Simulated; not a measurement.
# Layer-resolved density of states of two layers of WGe₂N₄

The density of states of two layers of WGe₂N₄, projected onto the atoms of each layer (PBE-D3(BJ), 24 × 24 k-points in the plane). Symbols along the top name the layers, the dashed line is the valence edge. The brightest or darkest 1 % of values share one colour.

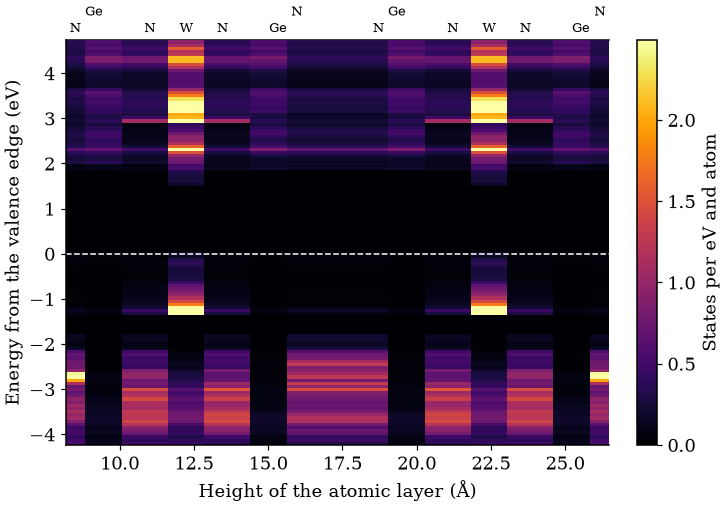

On this mesh of k-points the gap is 1.50 eV, and no layer has states in it. In the top 1 eV of the valence band the W layers at 12.2 and 22.4 Å have the most states per atom (0.48 per eV), in the lowest 1 eV of the conduction band the W layers at 12.2 and 22.4 Å (0.78). Spin–orbit coupling is left out. The sheet is a model: the run doesn't tell whether it can be made.

Values given without a source come from calculations.

The run (SCF and DOS, PBE-D3(BJ), Ge2WN4, 14 atoms, k-mesh 24×24×1, cutoff 420 eV) took 54 s on 4 threads of Arm Neoverse V2, shared host.
